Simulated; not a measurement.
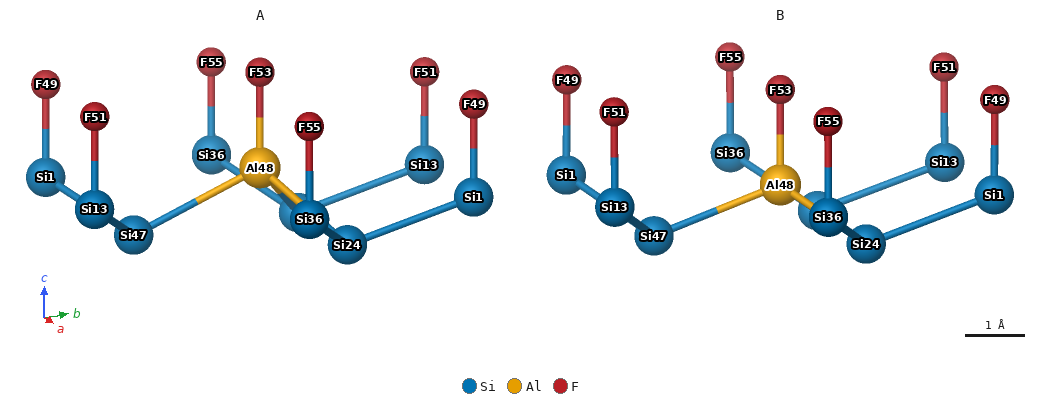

Two geometries of a slab of composition Si$_{47}$AlF$_{8}$, drawn at one scale. One is the start of a relaxation, the other its converged end. Style: ball-and-stick. Shown: the atoms within 5.0 Å of the atom that moves most (axes of the cell of the calculation, outlined in the plane, without the vacuum (origin shifted)), slightly off an axis.

The calculation used an electronic-structure code, DFT, PBEsol, PAW, plane waves. (plane-wave cutoff 420 eV; k-point mesh 3 × 3 × 1; collinear spin; atoms relaxed in a fixed cell; force threshold 0.03 eV/Å; at most 80 steps)

> Which of the two is the end point?

Structure A is the relaxed one. The energy falls by 0.930 eV per cell of the calculation in 4 geometry steps. The largest force component goes from 1.4 to 0.0097 eV/Å. An F atom moves most relative to the layer's centre: 0.30 Å along the normal (+c). By element the largest moves are F 0.30 Å, Al 0.29 Å, Si 0.08 Å. The cell doesn't change. Some distances before and after: Al–Si 2.304 → 2.469 Å, Al–Si 2.363 → 2.472 Å, F–Si 1.657 → 1.607 Å, Si–Si 2.376 → 2.340 Å. Among the angles between lasting bonds that change: Si–Al–Si 110.1° → 101.9°, Si–Al–F 108.2° → 116.2°, Si–Al–Si 108.7° → 101.9°.

Time and hardware: the PBEsol relaxation behind this (56 atoms in its input) took 8.2 s of wall time on one NVIDIA GB200 GPU, with 8 threads of Arm Neoverse V2. The command was `dft run in.yaml --threads 8 --pin off --max-ram 118750MiB --runs-dir r --events-out ev --progress --plain --backend cuda --devices 0, --max-vram 170GiB`. The host was shared, and the program was a development build.
